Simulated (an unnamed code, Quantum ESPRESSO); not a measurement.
## ScB (Pm-3m): faulty phonon inputs

What do faulty inputs do to a phonon run on ScB (Pm-3m)?

Method: DFT PBE, scalar-relativistic, plane waves, PseudoDojo norm-conserving pseudopotentials, in Quantum ESPRESSO 7.5.

The structure was built from a prototype and need not be the compound's stable phase.

## Step 1: The structure

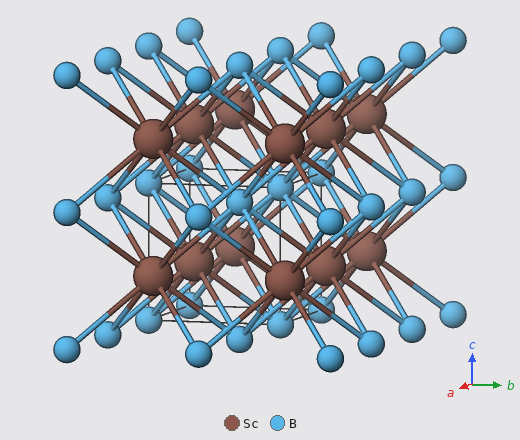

Start, viewed slightly off an axis; scandium brown, boron blue. 3×2×2 cells are drawn. Some periodic images of atoms are drawn too.

## Step 2: Self-consistent run for the response

Perturbation theory inherits every error of the wavefunctions, so the threshold is set near the limit of the arithmetic. Occupations are smeared.

The input, scf.in:

```
&CONTROL
  calculation = 'scf'
  prefix      = 'x'
  outdir      = './tmp'
  pseudo_dir  = './pseudo'
  tprnfor     = .true.
  tstress     = .true.
/
&SYSTEM
  ibrav       = 0
  nat         = 2
  ntyp        = 2
  ecutwfc     = 78.0
  occupations = 'smearing'
  smearing    = 'mv'
  degauss     = 0.02
/
&ELECTRONS
  conv_thr         = 1.0d-12
  mixing_beta      = 0.7
  electron_maxstep = 100
/
ATOMIC_SPECIES
 Sc     44.9559  Sc.upf
 B      10.8100  B.upf
CELL_PARAMETERS angstrom
     2.962605749    0.000000000    0.000000000
     0.000000000    2.962605749    0.000000000
     0.000000000    0.000000000    2.962605749
ATOMIC_POSITIONS crystal
 Sc     0.500000000   0.500000000   0.500000000
 B      0.000000000   0.000000000   0.000000000
K_POINTS automatic
 12 12 12 0 0 0
```

Started as:

```console
$ OMP_NUM_THREADS=1 mpirun -n 4 pw.x -nk 4 -in scf.in > scf.out
```

What it wrote:

```text
[banners, grids, parts of the stress and lines that vanish by symmetry left out]
Program PWSCF v.7.5
     Message from routine setup:
     using ibrav=0 with symmetry is DISCOURAGED, use correct ibrav instead
[...]
kinetic-energy cutoff     =      78.0000  Ry
     charge density cutoff     =     312.0000  Ry
     scf convergence threshold =      1.0E-12
[...]
Exchange-correlation= PBE
                           (   1   4   3   4   0   0   0)
[...]
48 Sym. Ops., with inversion, found
[...]
number of k points=    84  Marzari-Vanderbilt smearing, width (Ry)=  0.0200
[...]
End of self-consistent calculation
[...]
the Fermi energy is    11.9158 ev
!    total energy              =    -102.66802037 Ry
[...]
convergence has been achieved in  14 iterations
[...]
atom    1 type  1   force =     0.00000000    0.00000000    0.00000000
     atom    2 type  2   force =     0.00000000    0.00000000    0.00000000
     Total force =     0.000000     Total SCF correction =     0.000000
[...]
total   stress  (Ry/bohr**3)                   (kbar)     P=        3.04
[...]
XML data file, charge density, pseudopotentials, collected wavefunctions

   JOB DONE.
```

It took 6.9 s on 4 MPI ranks of Arm Neoverse V2, shared host.

Read from the output:

```yaml
volume_per_atom: 13.00 Å³
pressure: 0.304 GPa
gap_on_the_k_mesh: 0 eV
```

The cell stands at 0.30 GPa, close enough for stiff modes, while soft ones can move.

## Step 3: Linear response at Γ

At q = 0 one unit cell holds all displacements; symmetry groups them into irreducible representations that are solved one by one. With smeared occupations no response to a homogeneous field can be asked.

The input, ph.in:

```
phonons
&INPUTPH
  prefix       = 'x'
  outdir       = './tmp'
  fildyn       = 'g.dyn'
  tr2_ph       = 1.0d-18
  alpha_mix(1) = 0.4
  nmix_ph      = 8
/
0.000000000 0.000000000 0.000000000
```

Started as:

```console
$ OMP_NUM_THREADS=1 mpirun -n 4 ph.x -nk 4 -in ph.in > ph.out
```

What it wrote:

```text
[banners, grids, parts of the stress and lines that vanish by symmetry left out]
[banner, memory and clock lines left out]
Program PHONON v.7.5

     ./tmp/x.save/

     IMPORTANT: XC functional enforced from input :
     Exchange-correlation= PBE
                           (   1   4   3   4   0   0   0)
     Any further DFT definition will be discarded
     Please, verify this is what you really want

     G-vector sticks info

     Reading collected, re-writing distributed wavefunctions in ./tmp/

     Number and degeneracy of irreps per q-point
       N         xq(1)         xq(2)         xq(3)   N irreps
       1   0.000000000   0.000000000   0.000000000       2
        3   3

     Calculation of q =    0.0000000   0.0000000   0.0000000

     phonons

     bravais-lattice index     =            0
     lattice parameter (alat)  =       5.5985  a.u.
     unit-cell volume          =     175.4762 (a.u.)^3
     number of atoms/cell      =            2
     number of atomic types    =            2
     kinetic-energy cut-off    =      78.0000  Ry
     charge density cut-off    =     312.0000  Ry
     convergence threshold     =      1.0E-18
     beta                      =       0.4000
     number of iterations used =            8
     Exchange-correlation= PBE
                           (   1   4   3   4   0   0   0)

     celldm(1)=    5.59851  celldm(2)=    0.00000  celldm(3)=    0.00000
     celldm(4)=    0.00000  celldm(5)=    0.00000  celldm(6)=    0.00000

     crystal axes: (cart. coord. in units of alat)
               a(1) = (  1.0000  0.0000  0.0000 )
               a(2) = (  0.0000  1.0000  0.0000 )
               a(3) = (  0.0000  0.0000  1.0000 )

     reciprocal axes: (cart. coord. in units 2 pi/alat)
               b(1) = (  1.0000  0.0000  0.0000 )
               b(2) = (  0.0000  1.0000  0.0000 )
               b(3) = (  0.0000  0.0000  1.0000 )

     Atoms inside the unit cell:

     Cartesian axes

     site n.  atom      mass           positions (alat units)
        1  Sc     44.9559   tau(    1) = (    0.50000    0.50000    0.50000  )
        2  B      10.8100   tau(    2) = (    0.00000    0.00000    0.00000  )

     Computing dynamical matrix for
                    q = (   0.0000000   0.0000000   0.0000000 )

     49 Sym.Ops. (with q -> -q+G )

     G cutoff =  247.7082  (  16279 G-vectors)     FFT grid: ( 32, 32, 32)

     number of k points=    84  Marzari-Vanderbilt smearing, width (Ry)=  0.0200
                       cart. coord. in units 2pi/alat
        k(    1) = (   0.0000000   0.0000000   0.0000000), wk =   0.0011574
        k(    2) = (   0.0000000   0.0000000   0.0833333), wk =   0.0069444
        k(    3) = (   0.0000000   0.0000000   0.1666667), wk =   0.0069444
        [... further k-points left out ...]

     PseudoPot. # 1 for Sc read from file:
     ./pseudo/Sc.upf
     Pseudo is Norm-conserving + core correction, Zval = 11.0
     Using radial grid of 1662 points,  6 beta functions with:
                l(1) =   0
                l(2) =   0
                l(3) =   1
                l(4) =   1
                l(5) =   2
                l(6) =   2

     PseudoPot. # 2 for B  read from file:
     ./pseudo/B.upf
     Pseudo is Norm-conserving + core correction, Zval =  3.0
     Using radial grid of 1534 points,  4 beta functions with:
                l(1) =   0
                l(2) =   0
                l(3) =   1
                l(4) =   1

     Mode symmetry, O_h (m-3m)  point group:

     Atomic displacements:
     There are    2 irreducible representations

     Representation     1      3 modes -  To be done

     Representation     2      3 modes -  To be done

     Alpha used in Ewald sum =   2.8000

     Representation #   1 modes #   1   2   3

     Self-consistent Calculation
      thresh= 1.000E-02 alpha_mix =  0.400 |ddv_scf|^2 =  9.432E-08
      thresh= 3.071E-05 alpha_mix =  0.400 |ddv_scf|^2 =  7.745E-09
      thresh= 8.801E-06 alpha_mix =  0.400 |ddv_scf|^2 =  2.164E-10
      thresh= 1.471E-06 alpha_mix =  0.400 |ddv_scf|^2 =  1.904E-11
      thresh= 4.364E-07 alpha_mix =  0.400 |ddv_scf|^2 =  8.597E-14
      thresh= 2.932E-08 alpha_mix =  0.400 |ddv_scf|^2 =  2.256E-14
      thresh= 1.502E-08 alpha_mix =  0.400 |ddv_scf|^2 =  1.004E-16
      thresh= 1.002E-09 alpha_mix =  0.400 |ddv_scf|^2 =  5.171E-19

     End of self-consistent calculation

     Convergence has been achieved

     Representation #   2 modes #   4   5   6

     Self-consistent Calculation
      thresh= 1.000E-02 alpha_mix =  0.400 |ddv_scf|^2 =  4.736E-06
      thresh= 2.176E-04 alpha_mix =  0.400 |ddv_scf|^2 =  2.124E-07
      thresh= 4.609E-05 alpha_mix =  0.400 |ddv_scf|^2 =  7.150E-09
      thresh= 8.456E-06 alpha_mix =  0.400 |ddv_scf|^2 =  6.509E-11
      thresh= 8.068E-07 alpha_mix =  0.400 |ddv_scf|^2 =  4.693E-12
      thresh= 2.166E-07 alpha_mix =  0.400 |ddv_scf|^2 =  6.037E-13
      thresh= 7.770E-08 alpha_mix =  0.400 |ddv_scf|^2 =  1.703E-15
      thresh= 4.127E-09 alpha_mix =  0.400 |ddv_scf|^2 =  7.651E-17
      thresh= 8.747E-10 alpha_mix =  0.400 |ddv_scf|^2 =  1.201E-18
      thresh= 1.096E-10 alpha_mix =  0.400 |ddv_scf|^2 =  5.586E-21

     End of self-consistent calculation

     Convergence has been achieved

     Number of q in the star =    1
     List of q in the star:
          1   0.000000000   0.000000000   0.000000000

     Diagonalizing the dynamical matrix

     q = (    0.000000000   0.000000000   0.000000000 )

 **************************************************************************
     freq (    1) =      -0.476092 [THz] =     -15.880705 [cm-1]
     freq (    2) =      -0.476092 [THz] =     -15.880705 [cm-1]
     freq (    3) =      -0.476092 [THz] =     -15.880705 [cm-1]
     freq (    4) =       9.900694 [THz] =     330.251595 [cm-1]
     freq (    5) =       9.900694 [THz] =     330.251595 [cm-1]
     freq (    6) =       9.900694 [THz] =     330.251595 [cm-1]
 **************************************************************************

     Mode symmetry, O_h (m-3m)  point group:

     freq (   1-   3) =        -15.9  [cm-1]   --> T_1u G_15  G_4- I
     freq (   4-   6) =        330.3  [cm-1]   --> T_1u G_15  G_4- I
```

Run time: 49 s. Hardware: 4 MPI ranks; 3.2 min of CPU time.

This step gave:

- largest acoustic frequency at the zone centre before the sum rule: -15.88 cm⁻¹
- highest optical zone-centre mode (no LO-TO term): 330.2 cm⁻¹
- lowest optical zone-centre mode: 330.2 cm⁻¹

The acoustic modes at Γ come out as far as 15.9 cm⁻¹ from zero, where they should vanish, a sizeable error of basis and grid.

## Step 4: Self-consistent run for the response: a potential file that isn't there

Edit scf.in of step 2 so:

```diff
@@ -18,8 +18,8 @@
 &ELECTRONS
-  conv_thr         = 1.0d-12
+  conv_thr         = 1.0d-10
   mixing_beta      = 0.7
-  electron_maxstep = 100
+  electron_maxstep = 60
 /
 ATOMIC_SPECIES
- Sc     44.9559  Sc.upf
+ Sc     44.9559  Sc.UPF
  B      10.8100  B.upf
```

Started as:

```console
$ OMP_NUM_THREADS=1 mpirun -n 4 pw.x -nk 4 -in scf.in > scf.out
```

What it wrote:

```text
[banner, memory and clock lines left out]
Program PWSCF v.7.5

 %%%%%%%%%%%%%%%%%%%%%%%%%%%%%%%%%%%%%%%%%%%%%%%%%%%%%%%%%%%%%%%%%%%%%%%%%%%%%%
     Error in routine readpp (1):
     file ./pseudo/Sc.UPF not found
 %%%%%%%%%%%%%%%%%%%%%%%%%%%%%%%%%%%%%%%%%%%%%%%%%%%%%%%%%%%%%%%%%%%%%%%%%%%%%%

     stopping ...
[abort message of the MPI launcher left out]
[abort message of the MPI launcher left out]
```

The job ended after 0.52 s (4 MPI ranks).

The program refused the input: “Error in routine readpp (1): file ./pseudo/Sc.UPF not found”.

The fault: a potential file that isn't there.

File names are case-sensitive and are looked up in pseudo_dir.

## Step 5: Zone-centre response: too few response iterations

A fault is put into the input on purpose.

It starts from a fresh copy of the ground state of step 2.

The input, ph.in:

```
phonons
&INPUTPH
  prefix       = 'x'
  outdir       = './tmp'
  fildyn       = 'b.dyn'
  tr2_ph       = 1.0d-18
  alpha_mix(1) = 0.4
  nmix_ph      = 8
  niter_ph     = 3
/
0.000000000 0.000000000 0.000000000
```

Started as:

```console
$ OMP_NUM_THREADS=1 mpirun -n 4 ph.x -nk 4 -in ph.in > ph.out
```

What it wrote:

```text
[banners, grids, parts of the stress and lines that vanish by symmetry left out]
[banner, memory and clock lines left out]
Program PHONON v.7.5

[...]
Exchange-correlation= PBE
                           (   1   4   3   4   0   0   0)
[...]
kinetic-energy cut-off    =      78.0000  Ry
     charge density cut-off    =     312.0000  Ry
     convergence threshold     =      1.0E-18
[...]
Exchange-correlation= PBE
                           (   1   4   3   4   0   0   0)
[...]
q = (   0.0000000   0.0000000   0.0000000 )
     49 Sym.Ops. (with q -> -q+G )
     G cutoff =  247.7082  (  16279 G-vectors)     FFT grid: ( 32, 32, 32)
     number of k points=    84  Marzari-Vanderbilt smearing, width (Ry)=  0.0200
[...]
Mode symmetry, O_h (m-3m)  point group:
[...]
Representation #   1 modes #   1   2   3
[...]
End of self-consistent calculation

     No convergence has been achieved
```

Elapsed: 8.2 s, on 4 MPI ranks.

The run stopped without converging: “No convergence has been achieved”.

The fault: too few response iterations.

The loop was cut before tr2_ph was met; niter_ph has to be raised, or the run recovered.

## Step 6: What came out

| Item | Value |
| --- | --- |
| A potential file that isn't there (pw.x) | refused: Error in routine readpp (1): file ./pseudo/Sc.UPF not found |
| Too few response iterations (ph.x) | not converged: No convergence has been achieved |

An error message ends the chain for a potential file that isn't there. With too few response iterations the run ends without a converged result.

[Host names and launcher messages were left out of these logs when they were recorded.]

[Logs are printed without paths, hosts, clocks, repeated set-up lines and the standing remarks that a program may print on its own settings, such as how far it seeks lower states.]

[Hosts, paths, dates, database ids (printed as entryN), source tags and the programs' standing remarks are cut or masked in the printed files.]
